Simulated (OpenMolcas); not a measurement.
# HF/6-31G (RICD fitting) run of BBr2Cl (dibromo(chloro)borane)

Wanted: the energy of BBr2Cl (dibromo(chloro)borane). 

The results are computed with OpenMolcas 26.06.

## (1) The molecule

BBr2Cl has 4 atoms, charge 0, and is taken as a singlet. As SMILES, `ClB(Br)Br`. The coordinates come from a GFN2-xTB relaxation.

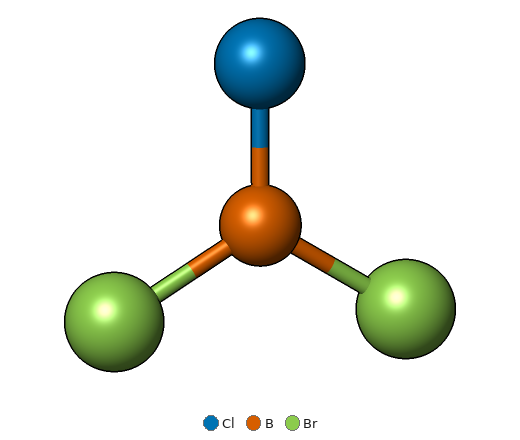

The structure, seen from a chosen angle (chlorine blue, boron orange, bromine green).

## (2) A single-point energy at HF/6-31G (RICD fitting)

File mol.xyz:

```xyz
4

Cl    -0.200560    -1.646540     0.631150
B     -0.014330    -0.043980     0.026350
Br     1.264040     1.121500     0.759730
Br    -1.049150     0.569030    -1.417240
```

File step1.inp:

```
>>> EXPORT MOLCAS_PRINT=2

&GATEWAY
  Coord = mol.xyz
  Basis = 6-31G
  Group = NoSym
  RICD

&SEWARD

&SCF
  PrOrbitals = 1 1
```

Command:

```
$ export MOLCAS_MEM=1860
$ pymolcas step1.inp > step1.log
```

The program printed:

```text
--- Start Module: gateway ---
[...]
--- Stop Module: gateway /rc=_RC_ALL_IS_WELL_ ---
[...]
--- Start Module: seward ---
[...]
      Basis functions           80
--- Stop Module: seward /rc=_RC_ALL_IS_WELL_ ---
--- Start Module: scf ---
[...]
       Convergence after  11 Iterations
[...]
::    Total SCF energy                              -5628.3219025448
[...]
      Total spin, S                                     0.0000000000
[...]
      Total electronic charge=   92.000000
      Total            charge=   -0.000000
[...]
      Dipole Moment (debye):
      Origin of the operator (angstrom)=    0.0480    0.3697   -0.1449
                   X=  1.0336E-02               Y=  2.6029E-01               Z= -7.7122E-02           Total=  2.7168E-01
      Quadrupole Moment (debye*angstrom):
[...]
--- Stop Module: scf /rc=_RC_ALL_IS_WELL_ ---
[...]
```

It took 3.9 s on 1 thread of Arm Neoverse V2, shared host; peak memory 0.12 GiB.

## (3) Outcome

Level: HF/6-31G (RICD fitting).

| quantity | value |
| --- | --- |
| total energy | -5628.32190 Eh |
| dipole moment | 0.27 D |
| HOMO energy | -11.57 eV |
| LUMO energy | 1.47 eV |
| HOMO–LUMO gap | 13.04 eV |
